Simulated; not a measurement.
Run report: BNH4F4, molecular dynamics (part 1 of 3)

- system: BNH4F4
- method: RKS B3LYP-D4/def2-SVP

It belongs to a series of runs on one base structure; here: dynamics from the highest image of the converged band.

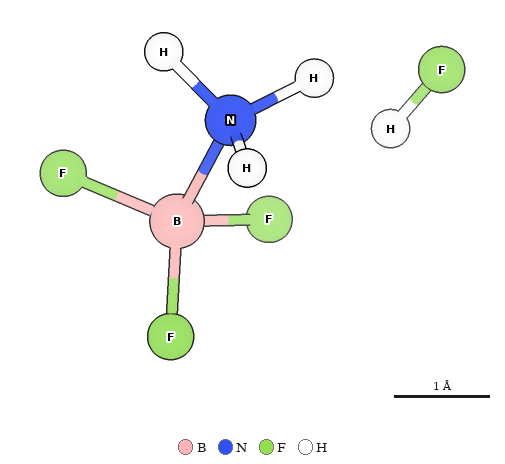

The starting structure (ball-and-stick view, seen at a tilt). Bond lengths as drawn: B–F 1.36 to 1.41 Å, B–N 1.66 Å, F–H 0.95 Å and H–N 1.02 to 1.04 Å.

### Input
```yaml
crystal:
  periodic: [false, false, false]
  atoms:
    - { symbol: B, position_ang: [0.091282, -1.029155, 0.205807] }
    - { symbol: "N", position_ang: [-0.829132, 0.257804, -0.312113] }
    - { symbol: F, position_ang: [0.155055, -1.889886, -0.850226] }
    - { symbol: F, position_ang: [-0.540788, -1.51596, 1.312147] }
    - { symbol: H, position_ang: [1.568734, 1.100473, 0.306883] }
    - { symbol: F, position_ang: [1.355073, -0.477999, 0.516517] }
    - { symbol: H, position_ang: [-0.264606, 1.126443, -0.324005] }
    - { symbol: F, position_ang: [1.275815, 1.975753, 0.077474] }
    - { symbol: H, position_ang: [-1.187303, 0.067738, -1.250753] }
    - { symbol: H, position_ang: [-1.624132, 0.384888, 0.31857] }
basis:
  gaussian: { orbitals: def2-SVP }
hamiltonian:
  xc: b3lyp
  dispersion: d4
md:
  timestep: 0.5
  n_steps: 200
  ensemble: nve
  temperature: 100.0
  initial_velocities: maxwell_boltzmann
  seed: 7222
```

Machine: 2 threads of Arm Neoverse V1, 24 GiB of memory available, shared host.

Run as:
```bash
dft run input.yaml --threads 2 --pin off --max-ram 3072MiB --backend cpu --events-out ev --progress --plain --runs-dir out
```

### Output
```
Engine: dft, aarch64-unknown-linux-gnu
Functional definition: B3LYP
  parameter a0 = 0.2
  parameter ax = 0.72
  parameter ac = 0.81
  exchange = (1 - a0 - ax)*slater_x + ax*b88_x + a0*exact_x
  correlation = (1 - ac)*vwn_rpa_c + ac*lyp_c
1099 factors; integrals over basis functions are off by at most 5.6e-4 eV
mean field evaluation 1: about -13088.6322 eV, gradient 6.5e1 eV
mean field evaluation 2: about -13084.9387 eV, gradient 8.1e1 eV
mean field evaluation 4: about -13095.1992 eV, gradient 1.6e0 eV
mean field evaluation 8: about -13095.2626 eV, gradient 1.0e-1 eV
mean field evaluation 16: about -13095.2626 eV, gradient 6.5e-6 eV
mean field -13095.26259819 eV, -481.2420241956 hartree, gradient 6.5e-6 eV, S^2 0.000000; 0 other end points of the search recorded, 0 dependent functions left out
the calculation of the forces begins
reference -13095.26279582 eV, -481.2420314585 hartree; 26, 26 occupied and 78, 78 virtual orbitals, 1099 factors
md step     0: t =     0.00 fs  T =   100.0 K  F+E_penalty+E_count = -13095.48727460 eV  E_kin = 0.103408 eV  conserved = -13095.38386660 eV  (26 SCF iters)
these checks for a lower state are left out or cut short: starts, cluster_reference, orbital_swaps, neighbouring_geometries, increment
1099 factors; integrals over basis functions are off by at most 5.5e-4 eV
mean field -13095.25999889 eV, -481.2419286733 hartree, gradient 7.3e-6 eV, S^2 0.000000; 0 other end points of the search recorded, 0 dependent functions left out
the calculation of the forces begins
reference -13095.26019644 eV, -481.2419359329 hartree; 26, 26 occupied and 78, 78 virtual orbitals, 1099 factors
md step     1: t =     0.50 fs  T =    97.6 K  F+E_penalty+E_count = -13095.48473044 eV  E_kin = 0.100915 eV  conserved = -13095.38381588 eV  (31 SCF iters)
[... from here on the SCF iterations and repeated set-up lines of each step are left out, up to the last step ...]
md step     2: t =     1.00 fs  T =    90.0 K  F+E_penalty+E_count = -13095.47670776 eV  E_kin = 0.093062 eV  conserved = -13095.38364558 eV  (31 SCF iters)
md step     3: t =     1.50 fs  T =    79.7 K  F+E_penalty+E_count = -13095.46588441 eV  E_kin = 0.082462 eV  conserved = -13095.38342275 eV  (31 SCF iters)
md step     4: t =     2.00 fs  T =    70.1 K  F+E_penalty+E_count = -13095.45574130 eV  E_kin = 0.072500 eV  conserved = -13095.38324091 eV  (31 SCF iters)
md step     5: t =     2.50 fs  T =    63.8 K  F+E_penalty+E_count = -13095.44910716 eV  E_kin = 0.065928 eV  conserved = -13095.38317906 eV  (23 SCF iters)
md step     6: t =     3.00 fs  T =    61.6 K  F+E_penalty+E_count = -13095.44695046 eV  E_kin = 0.063691 eV  conserved = -13095.38325948 eV  (23 SCF iters)
md step     7: t =     3.50 fs  T =    62.5 K  F+E_penalty+E_count = -13095.44803799 eV  E_kin = 0.064601 eV  conserved = -13095.38343663 eV  (31 SCF iters)
md step     8: t =     4.00 fs  T =    63.8 K  F+E_penalty+E_count = -13095.44963621 eV  E_kin = 0.066016 eV  conserved = -13095.38362030 eV  (31 SCF iters)
md step     9: t =     4.50 fs  T =    63.0 K  F+E_penalty+E_count = -13095.44888224 eV  E_kin = 0.065157 eV  conserved = -13095.38372482 eV  (31 SCF iters)
md step    10: t =     5.00 fs  T =    58.4 K  F+E_penalty+E_count = -13095.44412148 eV  E_kin = 0.060417 eV  conserved = -13095.38370462 eV  (31 SCF iters)
md step    11: t =     5.50 fs  T =    50.3 K  F+E_penalty+E_count = -13095.43563006 eV  E_kin = 0.052061 eV  conserved = -13095.38356954 eV  (31 SCF iters)
md step    12: t =     6.00 fs  T =    40.7 K  F+E_penalty+E_count = -13095.42547719 eV  E_kin = 0.042101 eV  conserved = -13095.38337613 eV  (31 SCF iters)
md step    13: t =     6.50 fs  T =    32.3 K  F+E_penalty+E_count = -13095.41665253 eV  E_kin = 0.033450 eV  conserved = -13095.38320286 eV  (23 SCF iters)
md step    14: t =     7.00 fs  T =    27.8 K  F+E_penalty+E_count = -13095.41184571 eV  E_kin = 0.028728 eV  conserved = -13095.38311791 eV  (22 SCF iters)
md step    15: t =     7.50 fs  T =    28.3 K  F+E_penalty+E_count = -13095.41238259 eV  E_kin = 0.029231 eV  conserved = -13095.38315148 eV  (22 SCF iters)
md step    16: t =     8.00 fs  T =    33.3 K  F+E_penalty+E_count = -13095.41774771 eV  E_kin = 0.034462 eV  conserved = -13095.38328579 eV  (22 SCF iters)
md step    17: t =     8.50 fs  T =    41.0 K  F+E_penalty+E_count = -13095.42585211 eV  E_kin = 0.042385 eV  conserved = -13095.38346702 eV  (23 SCF iters)
md step    18: t =     9.00 fs  T =    48.6 K  F+E_penalty+E_count = -13095.43387091 eV  E_kin = 0.050242 eV  conserved = -13095.38362905 eV  (26 SCF iters)
md step    19: t =     9.50 fs  T =    53.7 K  F+E_penalty+E_count = -13095.43927613 eV  E_kin = 0.055558 eV  conserved = -13095.38371856 eV  (31 SCF iters)
md step    20: t =    10.00 fs  T =    55.1 K  F+E_penalty+E_count = -13095.44068514 eV  E_kin = 0.056976 eV  conserved = -13095.38370892 eV  (31 SCF iters)
md step    21: t =    10.50 fs  T =    52.9 K  F+E_penalty+E_count = -13095.43828273 eV  E_kin = 0.054676 eV  conserved = -13095.38360660 eV  (31 SCF iters)
md step    22: t =    11.00 fs  T =    48.6 K  F+E_penalty+E_count = -13095.43370776 eV  E_kin = 0.050257 eV  conserved = -13095.38345110 eV  (31 SCF iters)
md step    23: t =    11.50 fs  T =    44.6 K  F+E_penalty+E_count = -13095.42941635 eV  E_kin = 0.046111 eV  conserved = -13095.38330548 eV  (23 SCF iters)
md step    24: t =    12.00 fs  T =    43.0 K  F+E_penalty+E_count = -13095.42768592 eV  E_kin = 0.044451 eV  conserved = -13095.38323463 eV  (23 SCF iters)
md step    25: t =    12.50 fs  T =    44.8 K  F+E_penalty+E_count = -13095.42961081 eV  E_kin = 0.046336 eV  conserved = -13095.38327489 eV  (23 SCF iters)
md step    26: t =    13.00 fs  T =    49.5 K  F+E_penalty+E_count = -13095.43455197 eV  E_kin = 0.051140 eV  conserved = -13095.38341238 eV  (31 SCF iters)
md step    27: t =    13.50 fs  T =    54.9 K  F+E_penalty+E_count = -13095.44037099 eV  E_kin = 0.056788 eV  conserved = -13095.38358282 eV  (31 SCF iters)
md step    28: t =    14.00 fs  T =    58.7 K  F+E_penalty+E_count = -13095.44441279 eV  E_kin = 0.060707 eV  conserved = -13095.38370558 eV  (31 SCF iters)
md step    29: t =    14.50 fs  T =    59.0 K  F+E_penalty+E_count = -13095.44475840 eV  E_kin = 0.061037 eV  conserved = -13095.38372186 eV  (31 SCF iters)
md step    30: t =    15.00 fs  T =    55.6 K  F+E_penalty+E_count = -13095.44112339 eV  E_kin = 0.057497 eV  conserved = -13095.38362615 eV  (31 SCF iters)
md step    31: t =    15.50 fs  T =    49.8 K  F+E_penalty+E_count = -13095.43494919 eV  E_kin = 0.051483 eV  conserved = -13095.38346615 eV  (31 SCF iters)
md step    32: t =    16.00 fs  T =    43.9 K  F+E_penalty+E_count = -13095.42867839 eV  E_kin = 0.045362 eV  conserved = -13095.38331640 eV  (31 SCF iters)
md step    33: t =    16.50 fs  T =    40.0 K  F+E_penalty+E_count = -13095.42461811 eV  E_kin = 0.041380 eV  conserved = -13095.38323852 eV  (31 SCF iters)
md step    34: t =    17.00 fs  T =    39.4 K  F+E_penalty+E_count = -13095.42398414 eV  E_kin = 0.040730 eV  conserved = -13095.38325374 eV  (23 SCF iters)
md step    35: t =    17.50 fs  T =    41.8 K  F+E_penalty+E_count = -13095.42655870 eV  E_kin = 0.043219 eV  conserved = -13095.38333928 eV  (23 SCF iters)
md step    36: t =    18.00 fs  T =    46.0 K  F+E_penalty+E_count = -13095.43102088 eV  E_kin = 0.047572 eV  conserved = -13095.38344861 eV  (31 SCF iters)
md step    37: t =    18.50 fs  T =    50.4 K  F+E_penalty+E_count = -13095.43565762 eV  E_kin = 0.052120 eV  conserved = -13095.38353736 eV  (26 SCF iters)
md step    38: t =    19.00 fs  T =    53.7 K  F+E_penalty+E_count = -13095.43906081 eV  E_kin = 0.055481 eV  conserved = -13095.38357979 eV  (31 SCF iters)
md step    39: t =    19.50 fs  T =    55.1 K  F+E_penalty+E_count = -13095.44054725 eV  E_kin = 0.056976 eV  conserved = -13095.38357118 eV  (31 SCF iters)
md step    40: t =    20.00 fs  T =    54.9 K  F+E_penalty+E_count = -13095.44024523 eV  E_kin = 0.056722 eV  conserved = -13095.38352320 eV  (31 SCF iters)
md step    41: t =    20.50 fs  T =    53.6 K  F+E_penalty+E_count = -13095.43892124 eV  E_kin = 0.055466 eV  conserved = -13095.38345524 eV  (31 SCF iters)
md step    42: t =    21.00 fs  T =    52.5 K  F+E_penalty+E_count = -13095.43766102 eV  E_kin = 0.054270 eV  conserved = -13095.38339088 eV  (31 SCF iters)
md step    43: t =    21.50 fs  T =    52.3 K  F+E_penalty+E_count = -13095.43748232 eV  E_kin = 0.054128 eV  conserved = -13095.38335458 eV  (31 SCF iters)
md step    44: t =    22.00 fs  T =    53.7 K  F+E_penalty+E_count = -13095.43894459 eV  E_kin = 0.055579 eV  conserved = -13095.38336573 eV  (31 SCF iters)
md step    45: t =    22.50 fs  T =    56.5 K  F+E_penalty+E_count = -13095.44185723 eV  E_kin = 0.058429 eV  conserved = -13095.38342791 eV  (31 SCF iters)
md step    46: t =    23.00 fs  T =    59.7 K  F+E_penalty+E_count = -13095.44524882 eV  E_kin = 0.061730 eV  conserved = -13095.38351897 eV  (31 SCF iters)
md step    47: t =    23.50 fs  T =    62.0 K  F+E_penalty+E_count = -13095.44772709 eV  E_kin = 0.064132 eV  conserved = -13095.38359500 eV  (31 SCF iters)
md step    48: t =    24.00 fs  T =    62.4 K  F+E_penalty+E_count = -13095.44815029 eV  E_kin = 0.064537 eV  conserved = -13095.38361359 eV  (31 SCF iters)
md step    49: t =    24.50 fs  T =    60.6 K  F+E_penalty+E_count = -13095.44625838 eV  E_kin = 0.062696 eV  conserved = -13095.38356271 eV  (31 SCF iters)
md step    50: t =    25.00 fs  T =    57.4 K  F+E_penalty+E_count = -13095.44284105 eV  E_kin = 0.059369 eV  conserved = -13095.38347173 eV  (31 SCF iters)
md step    51: t =    25.50 fs  T =    54.1 K  F+E_penalty+E_count = -13095.43928940 eV  E_kin = 0.055897 eV  conserved = -13095.38339282 eV  (31 SCF iters)
md step    52: t =    26.00 fs  T =    51.7 K  F+E_penalty+E_count = -13095.43681069 eV  E_kin = 0.053445 eV  conserved = -13095.38336590 eV  (31 SCF iters)
md step    53: t =    26.50 fs  T =    50.7 K  F+E_penalty+E_count = -13095.43582363 eV  E_kin = 0.052429 eV  conserved = -13095.38339486 eV  (31 SCF iters)
md step    54: t =    27.00 fs  T =    50.7 K  F+E_penalty+E_count = -13095.43588911 eV  E_kin = 0.052438 eV  conserved = -13095.38345137 eV  (27 SCF iters)
md step    55: t =    27.50 fs  T =    50.9 K  F+E_penalty+E_count = -13095.43612853 eV  E_kin = 0.052630 eV  conserved = -13095.38349877 eV  (31 SCF iters)
md step    56: t =    28.00 fs  T =    50.5 K  F+E_penalty+E_count = -13095.43578286 eV  E_kin = 0.052268 eV  conserved = -13095.38351464 eV  (31 SCF iters)
md step    57: t =    28.50 fs  T =    49.4 K  F+E_penalty+E_count = -13095.43456854 eV  E_kin = 0.051070 eV  conserved = -13095.38349902 eV  (31 SCF iters)
md step    58: t =    29.00 fs  T =    47.6 K  F+E_penalty+E_count = -13095.43269813 eV  E_kin = 0.049231 eV  conserved = -13095.38346747 eV  (31 SCF iters)
md step    59: t =    29.50 fs  T =    45.7 K  F+E_penalty+E_count = -13095.43065440 eV  E_kin = 0.047215 eV  conserved = -13095.38343899 eV  (31 SCF iters)
md step    60: t =    30.00 fs  T =    44.0 K  F+E_penalty+E_count = -13095.42890336 eV  E_kin = 0.045479 eV  conserved = -13095.38342433 eV  (31 SCF iters)
md step    61: t =    30.50 fs  T =    42.8 K  F+E_penalty+E_count = -13095.42771337 eV  E_kin = 0.044289 eV  conserved = -13095.38342400 eV  (31 SCF iters)
md step    62: t =    31.00 fs  T =    42.3 K  F+E_penalty+E_count = -13095.42713539 eV  E_kin = 0.043704 eV  conserved = -13095.38343157 eV  (31 SCF iters)
md step    63: t =    31.50 fs  T =    42.2 K  F+E_penalty+E_count = -13095.42708986 eV  E_kin = 0.043649 eV  conserved = -13095.38344070 eV  (31 SCF iters)
md step    64: t =    32.00 fs  T =    42.6 K  F+E_penalty+E_count = -13095.42745258 eV  E_kin = 0.044002 eV  conserved = -13095.38345072 eV  (31 SCF iters)
md step    65: t =    32.50 fs  T =    43.1 K  F+E_penalty+E_count = -13095.42807994 eV  E_kin = 0.044619 eV  conserved = -13095.38346084 eV  (23 SCF iters)
md step    66: t =    33.00 fs  T =    43.9 K  F+E_penalty+E_count = -13095.42883575 eV  E_kin = 0.045371 eV  conserved = -13095.38346428 eV  (23 SCF iters)
md step    67: t =    33.50 fs  T =    44.7 K  F+E_penalty+E_count = -13095.42969596 eV  E_kin = 0.046245 eV  conserved = -13095.38345133 eV  (23 SCF iters)
md step    68: t =    34.00 fs  T =    45.9 K  F+E_penalty+E_count = -13095.43087903 eV  E_kin = 0.047456 eV  conserved = -13095.38342259 eV  (31 SCF iters)
md step    69: t =    34.50 fs  T =    47.8 K  F+E_penalty+E_count = -13095.43281698 eV  E_kin = 0.049420 eV  conserved = -13095.38339713 eV  (31 SCF iters)
md step    70: t =    35.00 fs  T =    50.7 K  F+E_penalty+E_count = -13095.43586456 eV  E_kin = 0.052463 eV  conserved = -13095.38340119 eV  (31 SCF iters)
md step    71: t =    35.50 fs  T =    54.6 K  F+E_penalty+E_count = -13095.43991899 eV  E_kin = 0.056474 eV  conserved = -13095.38344452 eV  (31 SCF iters)
md step    72: t =    36.00 fs  T =    58.8 K  F+E_penalty+E_count = -13095.44428814 eV  E_kin = 0.060780 eV  conserved = -13095.38350802 eV  (31 SCF iters)
md step    73: t =    36.50 fs  T =    62.3 K  F+E_penalty+E_count = -13095.44798274 eV  E_kin = 0.064427 eV  conserved = -13095.38355551 eV  (27 SCF iters)
md step    74: t =    37.00 fs  T =    64.5 K  F+E_penalty+E_count = -13095.45026072 eV  E_kin = 0.066702 eV  conserved = -13095.38355876 eV  (31 SCF iters)
md step    75: t =    37.50 fs  T =    65.3 K  F+E_penalty+E_count = -13095.45105554 eV  E_kin = 0.067540 eV  conserved = -13095.38351511 eV  (31 SCF iters)
md step    76: t =    38.00 fs  T =    65.3 K  F+E_penalty+E_count = -13095.45102035 eV  E_kin = 0.067573 eV  conserved = -13095.38344764 eV  (31 SCF iters)
md step    77: t =    38.50 fs  T =    65.6 K  F+E_penalty+E_count = -13095.45117830 eV  E_kin = 0.067787 eV  conserved = -13095.38339170 eV  (31 SCF iters)
md step    78: t =    39.00 fs  T =    66.7 K  F+E_penalty+E_count = -13095.45237869 eV  E_kin = 0.069001 eV  conserved = -13095.38337748 eV  (31 SCF iters)
md step    79: t =    39.50 fs  T =    69.1 K  F+E_penalty+E_count = -13095.45482911 eV  E_kin = 0.071413 eV  conserved = -13095.38341627 eV  (31 SCF iters)
md step    80: t =    40.00 fs  T =    72.0 K  F+E_penalty+E_count = -13095.45791944 eV  E_kin = 0.074424 eV  conserved = -13095.38349515 eV  (31 SCF iters)
md step    81: t =    40.50 fs  T =    74.3 K  F+E_penalty+E_count = -13095.46042150 eV  E_kin = 0.076839 eV  conserved = -13095.38358215 eV  (31 SCF iters)
md step    82: t =    41.00 fs  T =    74.8 K  F+E_penalty+E_count = -13095.46098570 eV  E_kin = 0.077346 eV  conserved = -13095.38363988 eV  (31 SCF iters)
md step    83: t =    41.50 fs  T =    72.6 K  F+E_penalty+E_count = -13095.45872286 eV  E_kin = 0.075081 eV  conserved = -13095.38364167 eV  (31 SCF iters)
md step    84: t =    42.00 fs  T =    67.7 K  F+E_penalty+E_count = -13095.45362315 eV  E_kin = 0.070041 eV  conserved = -13095.38358227 eV  (31 SCF iters)
md step    85: t =    42.50 fs  T =    61.1 K  F+E_penalty+E_count = -13095.44664192 eV  E_kin = 0.063163 eV  conserved = -13095.38347882 eV  (31 SCF iters)
md step    86: t =    43.00 fs  T =    54.2 K  F+E_penalty+E_count = -13095.43942520 eV  E_kin = 0.056059 eV  conserved = -13095.38336599 eV  (31 SCF iters)
md step    87: t =    43.50 fs  T =    48.8 K  F+E_penalty+E_count = -13095.43375775 eV  E_kin = 0.050472 eV  conserved = -13095.38328592 eV  (23 SCF iters)
md step    88: t =    44.00 fs  T =    46.1 K  F+E_penalty+E_count = -13095.43089541 eV  E_kin = 0.047621 eV  conserved = -13095.38327397 eV  (23 SCF iters)
md step    89: t =    44.50 fs  T =    46.1 K  F+E_penalty+E_count = -13095.43101766 eV  E_kin = 0.047678 eV  conserved = -13095.38334003 eV  (23 SCF iters)
md step    90: t =    45.00 fs  T =    48.0 K  F+E_penalty+E_count = -13095.43308707 eV  E_kin = 0.049631 eV  conserved = -13095.38345649 eV  (31 SCF iters)
md step    91: t =    45.50 fs  T =    50.0 K  F+E_penalty+E_count = -13095.43528410 eV  E_kin = 0.051717 eV  conserved = -13095.38356749 eV  (31 SCF iters)
md step    92: t =    46.00 fs  T =    50.5 K  F+E_penalty+E_count = -13095.43586790 eV  E_kin = 0.052250 eV  conserved = -13095.38361827 eV  (27 SCF iters)
md step    93: t =    46.50 fs  T =    48.8 K  F+E_penalty+E_count = -13095.43402138 eV  E_kin = 0.050437 eV  conserved = -13095.38358435 eV  (31 SCF iters)
md step    94: t =    47.00 fs  T =    45.2 K  F+E_penalty+E_count = -13095.43023678 eV  E_kin = 0.046755 eV  conserved = -13095.38348205 eV  (31 SCF iters)
md step    95: t =    47.50 fs  T =    41.3 K  F+E_penalty+E_count = -13095.42607585 eV  E_kin = 0.042719 eV  conserved = -13095.38335714 eV  (23 SCF iters)
md step    96: t =    48.00 fs  T =    38.9 K  F+E_penalty+E_count = -13095.42346654 eV  E_kin = 0.040204 eV  conserved = -13095.38326277 eV  (23 SCF iters)
md step    97: t =    48.50 fs  T =    39.3 K  F+E_penalty+E_count = -13095.42387303 eV  E_kin = 0.040634 eV  conserved = -13095.38323857 eV  (23 SCF iters)
md step    98: t =    49.00 fs  T =    42.9 K  F+E_penalty+E_count = -13095.42767009 eV  E_kin = 0.044373 eV  conserved = -13095.38329720 eV  (23 SCF iters)
md step    99: t =    49.50 fs  T =    48.9 K  F+E_penalty+E_count = -13095.43393755 eV  E_kin = 0.050516 eV  conserved = -13095.38342189 eV  (22 SCF iters)
md step   100: t =    50.00 fs  T =    55.3 K  F+E_penalty+E_count = -13095.44073094 eV  E_kin = 0.057160 eV  conserved = -13095.38357052 eV  (31 SCF iters)
md step   101: t =    50.50 fs  T =    60.0 K  F+E_penalty+E_count = -13095.44574358 eV  E_kin = 0.062054 eV  conserved = -13095.38368980 eV  (31 SCF iters)
md step   102: t =    51.00 fs  T =    61.3 K  F+E_penalty+E_count = -13095.44714567 eV  E_kin = 0.063413 eV  conserved = -13095.38373263 eV  (31 SCF iters)
md step   103: t =    51.50 fs  T =    58.6 K  F+E_penalty+E_count = -13095.44431730 eV  E_kin = 0.060641 eV  conserved = -13095.38367645 eV  (31 SCF iters)
md step   104: t =    52.00 fs  T =    52.8 K  F+E_penalty+E_count = -13095.43818576 eV  E_kin = 0.054649 eV  conserved = -13095.38353711 eV  (31 SCF iters)
md step   105: t =    52.50 fs  T =    46.0 K  F+E_penalty+E_count = -13095.43096428 eV  E_kin = 0.047596 eV  conserved = -13095.38336826 eV  (31 SCF iters)
md step   106: t =    53.00 fs  T =    40.7 K  F+E_penalty+E_count = -13095.42530132 eV  E_kin = 0.042057 eV  conserved = -13095.38324385 eV  (23 SCF iters)
```

The B3LYP-D4/def2-SVP dynamics run behind this (10 atoms in its input) took 8.4 min (wall time) on 2 threads of Arm Neoverse V1. The machine was shared, so the time is rough. The program was a development build.
